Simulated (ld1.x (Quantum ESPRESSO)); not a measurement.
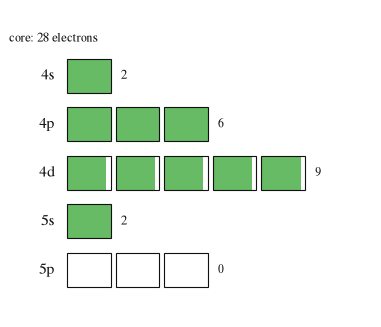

The valence shells of the reference configuration: a box for each of the 2l + 1 orbitals, shaded by the share of the shell that is filled, with the electron count at the right.

**Pseudopotential generation for Ag (part 1 of 2)**

System: silver (Ag, Z = 47), core [Ar] 3d10, reference valence 4s2 4p6 4d9 5s2 5p0, valence charge 19.
Method: TM potential, PBE, scalar-relativistic, made with ld1.x (Quantum ESPRESSO) 7.5.

## Key numbers

- outcome: generated; the Bessel test doesn't meet the 4p level; the pseudo-atom misses its reference levels by up to 2.98 eV (5s, which has no pseudo-wave of its own); ld1.x warns of wrong node counts
- reference test: the pseudo-atom misses its own reference levels by up to 2.98 eV
- configuration tests: 1 of 7 tests not solved
- largest excitation error among the tests solved: -17823 meV (all-electron minus pseudo) for 4s2 4p6 4d7 5s0 5p0
- range over which the phases arctan(r u′/u) at the test radius agree within 0.05 rad (a looser test near the poles than one of phase shifts): s: not judged, since its reference level lies on a steep step; p: between about -4.6 and -0.8 Ry; d: between about -0.9 and 1.8 Ry
- hardware: 1 CPU thread, shared host
- wall time: 2 s

## Remarks

An excitation error of 17823 meV in its own tests makes this a poorly transferable potential. In the spherical-Bessel test 4p stands at −4.614 Ry at the top cutoff of 400 Ry against −4.597 Ry all-electron and −4.635 Ry from the radial solver of ld1.x; 4s stands at −7.310 Ry at the top cutoff of 400 Ry against −7.291 Ry all-electron and −7.331 Ry from the radial solver of ld1.x; 4d stands at −0.800 Ry at the top cutoff of 400 Ry against −0.787 Ry all-electron and −0.819 Ry from the radial solver of ld1.x (1 more miss too). No cutoff can be given, and the search for ghost states has no verdict. ld1.x warns that it found 1 node in place of 0 for 4p, 2 nodes in place of 1 for the s state with pseudo n = 2 and 1 node in place of 0 for 4d. It picks states by counting nodes, so it can end on another state than the one meant. In the reference test 4p misses its all-electron level by 0.038 Ry.

## The input
```
 &input
   title='Ag', zed=47., rel=1, dft='PBE', iswitch=3,
   config='[Kr] 4d9 5s2 5p0',
   nld=3, rlderiv=1.75, eminld=-9.0, emaxld=5.0, deld=0.04
 /
 &inputp
   pseudotype=2, tm=.true., lloc=0,
   nlcc=.true., new_core_ps=.true., rcore=1.15,
   file_pseudopw='Ag.UPF', file_wfcaegen='ae.wfc', file_wfcncgen='nc.wfc', file_beta='beta', file_chi='chi'
 /
3
4P  2  1   6.00   0.00  1.30  1.30  0.0
4D  3  2   9.00   0.00  1.60  1.60  0.0
4S  1  0   2.00   0.00  1.55  1.55  0.0
 &test
   configts(1)='4s2 4p6 4d9 5s2 5p0'
 /
```

## Input of the test run
```
 &input
   title='Ag', zed=47., rel=1, dft='PBE', iswitch=2,
   config='[Kr] 4d9 5s2 5p0'
 /
 &test
   file_pseudo='Ag.UPF', nconf=8,
   configts(1)='4s2 4p6 4d9 5s2 5p0',
   configts(2)='4s2 4p6 4d10 5s1 5p0',
   configts(3)='4s2 4p6 4d10 5s0 5p0',
   configts(4)='4s2 4p6 4d9 5s0 5p0',
   configts(5)='4s2 4p6 4d10 5s0.5 5p0',
   configts(6)='4s2 4p6 4d9 5s1 5p1',
   configts(7)='4s2 4p6 4d7 5s0 5p0',
   configts(8)='4s2 4p6 4d8 5s0 5p0'
 /
```

Command:
```bash
ld1.x < Ag.in > Ag.out
```

## Log
```
     Program LD1 v.7.5
     --------------------------- All-electron run ----------------------------

     Ag
     scalar relativistic calculation

     atomic number is 47.00
     dft =PBE   lsd =0 sic =0 latt =0  beta=0.20 tr2=1.0E-14
     Exchange-correlation= PBE
                           (   1   4   3   4   0   0   0)
     mesh =1237 r(mesh) =  99.46963 a.u. xmin = -7.00 dx = 0.01250
     1 Ry =  13.60569312 eV, c = 137.03599908

     n l     nl                  e(Ry)          e(Ha)          e(eV)
     1 0     1S 1( 2.00)     -1862.0698      -931.0349    -25334.7508
     2 0     2S 1( 2.00)      -274.4487      -137.2244     -3734.0653
     2 1     2P 1( 6.00)      -246.2011      -123.1005     -3349.7364
     3 0     3S 1( 2.00)       -50.5804       -25.2902      -688.1813
     3 1     3P 1( 6.00)       -41.3031       -20.6516      -561.9577
     4 0     4S 1( 2.00)        -7.2909        -3.6454       -99.1973
     4 1     4P 1( 6.00)        -4.5974        -2.2987       -62.5511
     3 2     3D 1(10.00)       -26.6773       -13.3386      -362.9627
     4 2     4D 1( 9.00)        -0.7872        -0.3936       -10.7101
     5 0     5S 1( 2.00)        -0.4081        -0.2040        -5.5518
     5 1     5P 1( 0.00)        -0.0903        -0.0452        -1.2291

     final scf error:  3.4E-15 reached in  31 iterations

     Etot =  -10631.775891 Ry,   -5315.887945 Ha, -144652.680124 eV

     Ekin =   11045.486217 Ry,    5522.743108 Ha,  150281.495860 eV
     Encl =  -25685.884530 Ry,  -12842.942265 Ha, -349474.262505 eV
     Eh   =    4306.333182 Ry,    2153.166591 Ha,   58590.647766 eV
     Exc  =    -297.710760 Ry,    -148.855380 Ha,   -4050.561245 eV

     normalization and overlap integrals

     s(1S/1S) =  1.000000  <r> =   0.0311  <r2> =    0.0013  r(max) =   0.0202
     s(2S/2S) =  1.000000  <r> =   0.1349  <r2> =    0.0215  r(max) =   0.1136
     s(2P/2P) =  1.000000  <r> =   0.1177  <r2> =    0.0169  r(max) =   0.0907
     s(3S/3S) =  1.000000  <r> =   0.3685  <r2> =    0.1553  r(max) =   0.3328
     s(3P/3P) =  1.000000  <r> =   0.3676  <r2> =    0.1569  r(max) =   0.3246
     s(4S/4S) =  1.000000  <r> =   0.9094  <r2> =    0.9369  r(max) =   0.8186
     s(4P/4P) =  1.000000  <r> =   0.9954  <r2> =    1.1355  r(max) =   0.8714
     s(3D/3D) =  1.000000  <r> =   0.3458  <r2> =    0.1424  r(max) =   0.2725
     s(4D/4D) =  1.000000  <r> =   1.3537  <r2> =    2.2426  r(max) =   1.0252
     s(5S/5S) =  1.000000  <r> =   2.9644  <r2> =   10.1836  r(max) =   2.3985
     s(5P/5P) =  1.000000  <r> =   4.5838  <r2> =   25.3107  r(max) =   3.4037

     ------------------------ End of All-electron run ------------------------

     --------------------- Generating NC pseudopotential ---------------------

      Generating local pot.: lloc=0, matching radius rcloc =   1.5500

      Computing core charge for nlcc:

       r > 1.16 : true rho core
      Core charge pseudized with two Bessel functions
      Integrated core pseudo-charge :   2.47

      Wfc   4P  rcut= 1.316  Using Troullier-Martins method

      Wfc   4D  rcut= 1.608  Using Troullier-Martins method

     ------------------- End of pseudopotential generation -------------------

     --------------------------- All-electron run ----------------------------

     Ag
     scalar relativistic calculation

     atomic number is 47.00
     dft =PBE   lsd =0 sic =0 latt =0  beta=0.20 tr2=1.0E-14
     Exchange-correlation= PBE
                           (   1   4   3   4   0   0   0)
     mesh =1237 r(mesh) =  99.46963 a.u. xmin = -7.00 dx = 0.01250
     1 Ry =  13.60569312 eV, c = 137.03599908

     n l     nl                  e(Ry)          e(Ha)          e(eV)
     1 0     1S 1( 2.00)     -1862.0698      -931.0349    -25334.7508
     2 0     2S 1( 2.00)      -274.4487      -137.2244     -3734.0653
     2 1     2P 1( 6.00)      -246.2011      -123.1005     -3349.7364
     3 0     3S 1( 2.00)       -50.5804       -25.2902      -688.1813
     3 1     3P 1( 6.00)       -41.3031       -20.6516      -561.9577
     4 0     4S 1( 2.00)        -7.2909        -3.6454       -99.1973
     4 1     4P 1( 6.00)        -4.5974        -2.2987       -62.5511
     3 2     3D 1(10.00)       -26.6773       -13.3386      -362.9627
     4 2     4D 1( 9.00)        -0.7872        -0.3936       -10.7101
     5 0     5S 1( 2.00)        -0.4081        -0.2040        -5.5518
     5 1     5P 1( 0.00)        -0.0903        -0.0452        -1.2291

     final scf error:  3.4E-15 reached in  31 iterations

     Etot =  -10631.775891 Ry,   -5315.887945 Ha, -144652.680124 eV

     Ekin =   11045.486217 Ry,    5522.743108 Ha,  150281.495860 eV
     Encl =  -25685.884530 Ry,  -12842.942265 Ha, -349474.262505 eV
     Eh   =    4306.333182 Ry,    2153.166591 Ha,   58590.647766 eV
     Exc  =    -297.710760 Ry,    -148.855380 Ha,   -4050.561245 eV

     normalization and overlap integrals

     s(1S/1S) =  1.000000  <r> =   0.0311  <r2> =    0.0013  r(max) =   0.0202
     s(2S/2S) =  1.000000  <r> =   0.1349  <r2> =    0.0215  r(max) =   0.1136
     s(2P/2P) =  1.000000  <r> =   0.1177  <r2> =    0.0169  r(max) =   0.0907
     s(3S/3S) =  1.000000  <r> =   0.3685  <r2> =    0.1553  r(max) =   0.3328
     s(3P/3P) =  1.000000  <r> =   0.3676  <r2> =    0.1569  r(max) =   0.3246
     s(4S/4S) =  1.000000  <r> =   0.9094  <r2> =    0.9369  r(max) =   0.8186
     s(4P/4P) =  1.000000  <r> =   0.9954  <r2> =    1.1355  r(max) =   0.8714
     s(3D/3D) =  1.000000  <r> =   0.3458  <r2> =    0.1424  r(max) =   0.2725
     s(4D/4D) =  1.000000  <r> =   1.3537  <r2> =    2.2426  r(max) =   1.0252
     s(5S/5S) =  1.000000  <r> =   2.9644  <r2> =   10.1836  r(max) =   2.3985
     s(5P/5P) =  1.000000  <r> =   4.5838  <r2> =   25.3107  r(max) =   3.4037

     ------------------------ End of All-electron run ------------------------

     Computing logarithmic derivative in   1.74390

       Warning: n=2, l=1 expected 0 nodes, found 1
       Setting wfc to zero for this iteration
       (This warning will only be printed once per wavefunction)

       Warning: n=2, l=0 expected 1 nodes, found 2
       Setting wfc to zero for this iteration
       (This warning will only be printed once per wavefunction)

       Warning: n=3, l=2 expected 0 nodes, found 1
       Setting wfc to zero for this iteration
       (This warning will only be printed once per wavefunction)

     Computing logarithmic derivative in   1.74390
     Computing the partial wave expansion
       no projector for channel:   0
     R is outside the sphere for l=    1 j= 0.00
     R is outside the sphere for l=    2 j= 0.00

     ---------------------- Testing the pseudopotential ----------------------

     Ag
     scalar relativistic calculation

     atomic number is 47.00   valence charge is 19.00
     dft =PBE   lsd =0 sic =0 latt =0  beta=0.20 tr2=1.0E-14
     mesh =1237 r(mesh) =  99.46963 xmin = -7.00 dx = 0.01250

     n l     nl             e AE (Ry)        e PS (Ry)    De AE-PS (Ry)
     1 0     4S   1( 2.00)       -7.29087       -7.33068        0.03981  !
     2 1     4P   1( 6.00)       -4.59742       -4.63494        0.03752  !
     3 2     4D   1( 9.00)       -0.78718       -0.81935        0.03217  !
     2 0     5S   1( 2.00)       -0.40805       -0.62684        0.21879  !
     3 1     5P   1( 0.00)       -0.09034       -0.11744        0.02710  !

     eps = 4.6E-15  iter = 31

     Etot =  -10631.775891 Ry,   -5315.887945 Ha, -144652.680124 eV
     Etotps =  -303.815626 Ry,    -151.907813 Ha,   -4133.622168 eV

     Ekin =     106.085219 Ry,      53.042610 Ha,    1443.362937 eV
     Encl =    -625.311257 Ry,    -312.655629 Ha,   -8507.793073 eV
     Ehrt =     259.357971 Ry,     129.678986 Ha,    3528.744964 eV
     Ecxc =     -30.499175 Ry,     -15.249587 Ha,    -414.962412 eV
     (Ecc =      -1.227004 Ry,      -0.613502 Ha,     -16.694238 eV)
     Epseu=     -13.448384 Ry,      -6.724192 Ha,    -182.974584 eV

     ---------------------- End of pseudopotential test ----------------------
```

## Output of the test run (extracts)
```
     ---------------------- Testing the pseudopotential ----------------------

     Ag
     scalar relativistic calculation

     atomic number is 47.00   valence charge is 19.00
     dft =PBE   lsd =0 sic =0 latt =0  beta=0.20 tr2=1.0E-14
     mesh =1237 r(mesh) =  99.46963 xmin = -7.00 dx = 0.01250

     n l     nl             e AE (Ry)        e PS (Ry)    De AE-PS (Ry)
     1 0     4S   1( 2.00)       -7.29087       -7.33068        0.03981  !
     2 1     4P   1( 6.00)       -4.59742       -4.63494        0.03752  !
     3 2     4D   1( 9.00)       -0.78718       -0.81935        0.03217  !
     2 0     5S   1( 2.00)       -0.40805       -0.62684        0.21879  !
     3 1     5P   1( 0.00)       -0.09034       -0.11744        0.02710  !

     eps = 5.8E-15  iter = 36

     Etot =  -10631.775891 Ry,   -5315.887945 Ha, -144652.680124 eV
     Etotps =  -303.815626 Ry,    -151.907813 Ha,   -4133.622173 eV

     Ekin =     106.085219 Ry,      53.042609 Ha,    1443.362932 eV
     Encl =    -625.311259 Ry,    -312.655629 Ha,   -8507.793094 eV
     Ehrt =     259.357972 Ry,     129.678986 Ha,    3528.744980 eV
     Ecxc =     -30.499175 Ry,     -15.249587 Ha,    -414.962413 eV
     (Ecc =      -1.227004 Ry,      -0.613502 Ha,     -16.694238 eV)
     Epseu=     -13.448384 Ry,      -6.724192 Ha,    -182.974579 eV

     ---------------------- End of pseudopotential test ----------------------

     ---------------------- Testing the pseudopotential ----------------------

     Ag
     scalar relativistic calculation

     atomic number is 47.00   valence charge is 19.00
     dft =PBE   lsd =0 sic =0 latt =0  beta=0.20 tr2=1.0E-14
     mesh =1237 r(mesh) =  99.46963 xmin = -7.00 dx = 0.01250

     n l     nl             e AE (Ry)        e PS (Ry)    De AE-PS (Ry)
     1 0     4S   1( 2.00)       -6.98613       -7.13117        0.14505  !
     2 1     4P   1( 6.00)       -4.30458       -4.43564        0.13106  !
     3 2     4D   1(10.00)       -0.54707       -0.65387        0.10680  !
     2 0     5S   1( 1.00)       -0.32373       -0.55252        0.22878  !
     3 1     5P   1( 0.00)       -0.05415       -0.07039        0.01624  !

     eps = 8.1E-15  iter = 19

     Etot =  -10632.075544 Ry,   -5316.037772 Ha, -144656.757108 eV
     Etotps =  -303.962045 Ry,    -151.981022 Ha,   -4135.614304 eV
     dEtot_ae =      -0.299653 Ry
     dEtot_ps =      -0.146419 Ry,   Delta E=      -0.153234 Ry

     Ekin =     108.111180 Ry,      54.055590 Ha,    1470.927543 eV
     Encl =    -630.264196 Ry,    -315.132098 Ha,   -8575.181243 eV
     Ehrt =     262.772152 Ry,     131.386076 Ha,    3575.197262 eV
     Ecxc =     -30.857745 Ry,     -15.428873 Ha,    -419.841012 eV
     (Ecc =      -1.227004 Ry,      -0.613502 Ha,     -16.694238 eV)
     Epseu=     -13.723436 Ry,      -6.861718 Ha,    -186.716855 eV

     ---------------------- End of pseudopotential test ----------------------

     ---------------------- Testing the pseudopotential ----------------------

     Ag
     scalar relativistic calculation

     atomic number is 47.00   valence charge is 19.00
     dft =PBE   lsd =0 sic =0 latt =0  beta=0.20 tr2=1.0E-14
     mesh =1237 r(mesh) =  99.46963 xmin = -7.00 dx = 0.01250

     n l     nl             e AE (Ry)        e PS (Ry)    De AE-PS (Ry)
     1 0     4S   1( 2.00)       -7.59065       -7.88485        0.29420  !
     2 1     4P   1( 6.00)       -4.91145       -5.18349        0.27204  !
     3 2     4D   1(10.00)       -1.14941       -1.38231        0.23289  !
     2 0     5S   1( 0.00)       -0.82952       -1.07838        0.24886  !
     3 1     5P   1( 0.00)       -0.46274       -0.60156        0.13882  !

     eps = 3.2E-15  iter = 20

     Etot =  -10631.505396 Ry,   -5315.752698 Ha, -144648.999851 eV
     Etotps =  -303.093410 Ry,    -151.546705 Ha,   -4123.795927 eV
     dEtot_ae =       0.270495 Ry
     dEtot_ps =       0.722216 Ry,   Delta E=      -0.451721 Ry

     Ekin =     108.584801 Ry,      54.292401 Ha,    1477.371486 eV
     Encl =    -616.359922 Ry,    -308.179961 Ha,   -8386.003945 eV
     Ehrt =     249.076488 Ry,     124.538244 Ha,    3388.858265 eV
     Ecxc =     -30.289338 Ry,     -15.144669 Ha,    -412.107437 eV
     (Ecc =      -1.227004 Ry,      -0.613502 Ha,     -16.694238 eV)
     Epseu=     -14.105441 Ry,      -7.052720 Ha,    -191.914296 eV

     ---------------------- End of pseudopotential test ----------------------

     ---------------------- Testing the pseudopotential ----------------------

     Ag
     scalar relativistic calculation

     atomic number is 47.00   valence charge is 19.00
     dft =PBE   lsd =0 sic =0 latt =0  beta=0.20 tr2=1.0E-14
     mesh =1237 r(mesh) =  99.46963 xmin = -7.00 dx = 0.01250

     n l     nl             e AE (Ry)        e PS (Ry)    De AE-PS (Ry)
     1 0     4S   1( 2.00)       -8.64340       -8.97552        0.33212  !
     2 1     4P   1( 6.00)       -5.95168       -6.26263        0.31095  !
     3 2     4D   1( 9.00)       -2.12347       -2.39842        0.27495  !
     2 0     5S   1( 0.00)       -1.52825       -1.98672        0.45847  !
     3 1     5P   1( 0.00)       -1.05448       -1.28380        0.22932  !

     eps = 7.7E-15  iter = 17

     Etot =  -10629.880051 Ry,   -5314.940025 Ha, -144626.885902 eV
     Etotps =  -301.212525 Ry,    -150.606263 Ha,   -4098.205184 eV
     dEtot_ae =       1.895840 Ry
     dEtot_ps =       2.603101 Ry,   Delta E=      -0.707260 Ry

     Ekin =     106.531596 Ry,      53.265798 Ha,    1449.436209 eV
     Encl =    -594.733308 Ry,    -297.366654 Ha,   -8091.758877 eV
     Ehrt =     230.481186 Ry,     115.240593 Ha,    3135.856283 eV
     Ecxc =     -29.193434 Ry,     -14.596717 Ha,    -397.196904 eV
     (Ecc =      -1.227004 Ry,      -0.613502 Ha,     -16.694238 eV)
     Epseu=     -14.298566 Ry,      -7.149283 Ha,    -194.541894 eV

     ---------------------- End of pseudopotential test ----------------------

     ---------------------- Testing the pseudopotential ----------------------

     Ag
     scalar relativistic calculation

     atomic number is 47.00   valence charge is 19.00
     dft =PBE   lsd =0 sic =0 latt =0  beta=0.20 tr2=1.0E-14
     mesh =1237 r(mesh) =  99.46963 xmin = -7.00 dx = 0.01250

     n l     nl             e AE (Ry)        e PS (Ry)    De AE-PS (Ry)
     1 0     4S   1( 2.00)       -7.27486       -7.49393        0.21906  !
     2 1     4P   1( 6.00)       -4.59451       -4.79593        0.20143  !
     3 2     4D   1(10.00)       -0.83550       -1.00574        0.17024  !
     2 0     5S   1( 0.50)       -0.56705       -0.86527        0.29822  !
     3 1     5P   1( 0.00)       -0.24582       -0.31957        0.07375  !

     eps = 7.1E-15  iter = 15

     Etot =  -10631.853820 Ry,   -5315.926910 Ha, -144653.740400 eV
     Etotps =  -303.608506 Ry,    -151.804253 Ha,   -4130.804168 eV
     dEtot_ae =      -0.077929 Ry
     dEtot_ps =       0.207120 Ry,   Delta E=      -0.285048 Ry

     Ekin =     108.358972 Ry,      54.179486 Ha,    1474.298924 eV
     Encl =    -623.573401 Ry,    -311.786701 Ha,   -8484.148340 eV
     Ehrt =     256.084122 Ry,     128.042061 Ha,    3484.201981 eV
     Ecxc =     -30.583588 Ry,     -15.291794 Ha,    -416.110919 eV
     (Ecc =      -1.227004 Ry,      -0.613502 Ha,     -16.694238 eV)
     Epseu=     -13.894611 Ry,      -6.947306 Ha,    -189.045814 eV

     ---------------------- End of pseudopotential test ----------------------

     ---------------------- Testing the pseudopotential ----------------------

     Ag
     scalar relativistic calculation

     atomic number is 47.00   valence charge is 19.00
     dft =PBE   lsd =0 sic =0 latt =0  beta=0.20 tr2=1.0E-14
     mesh =1237 r(mesh) =  99.46963 xmin = -7.00 dx = 0.01250

     n l     nl             e AE (Ry)        e PS (Ry)    De AE-PS (Ry)
     1 0     4S   1( 2.00)       -7.42853       -8.62631        1.19778  !
     2 1     4P   1( 6.00)       -4.73559       -5.91417        1.17858  !
     3 2     4D   1( 9.00)       -0.92072       -2.05269        1.13197  !
     2 0     5S   1( 1.00)       -0.49606       -0.83834        0.34228  !
     3 1     5P   1( 1.00)       -0.15316       -0.32984        0.17668  !

     eps = 8.6E-15  iter = 40

     Etot =  -10631.445495 Ry,   -5315.722747 Ha, -144648.184856 eV
     Etotps =  -302.482802 Ry,    -151.241401 Ha,   -4115.488184 eV
     dEtot_ae =       0.330396 Ry
     dEtot_ps =       1.332824 Ry,   Delta E=      -1.002428 Ry

     Ekin =     106.036816 Ry,      53.018408 Ha,    1442.704374 eV
     Encl =    -601.346315 Ry,    -300.673157 Ha,   -8181.733422 eV
     Ehrt =     236.527581 Ry,     118.263790 Ha,    3218.121678 eV
     Ecxc =     -29.392370 Ry,     -14.696185 Ha,    -399.903567 eV
     (Ecc =      -1.227004 Ry,      -0.613502 Ha,     -16.694238 eV)
     Epseu=     -14.308514 Ry,      -7.154257 Ha,    -194.677246 eV

     ---------------------- End of pseudopotential test ----------------------
```

(Continued in part 2.)
